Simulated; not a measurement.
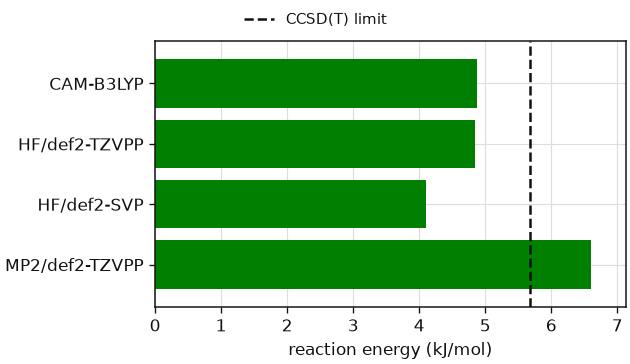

Electronic reaction energy of Si₂H₅SO₂Cl (O[SiH](O)S[SiH2]Cl) + SiH₂SF₂ (F[SiH](F)S) → Si₂H₃SClF₂ (F[SiH](F)S[SiH2]Cl) + SiH₄SO₂ (O[SiH](O)S) (SMILES in brackets) at several levels (functionals in def2-TZVPP unless a basis is named), isolated molecules at PBE0-D4 triple-zeta geometries, minima by their frequencies, no zero-point or thermal terms. The line is frozen-core CCSD(T) at the basis limit (MP2 extrapolated from triple and quadruple zeta, plus CCSD(T) less MP2 in a smaller set). The distance of HF/def2-SVP and MP2/def2-TZVPP to the limit includes basis error.

### Which level comes closest to the line (CCSD(T) limit), and which misses most?

Closest CAM-B3LYP (4.9 kJ/mol) and HF/def2-TZVPP (4.9 kJ/mol), against 5.7 kJ/mol; farthest HF/def2-SVP (4.1 kJ/mol).

### What range do the values span, the line included?

From 4.1 kJ/mol (HF/def2-SVP) to 6.6 kJ/mol (MP2/def2-TZVPP).

Note: one conformer of each flexible molecule.
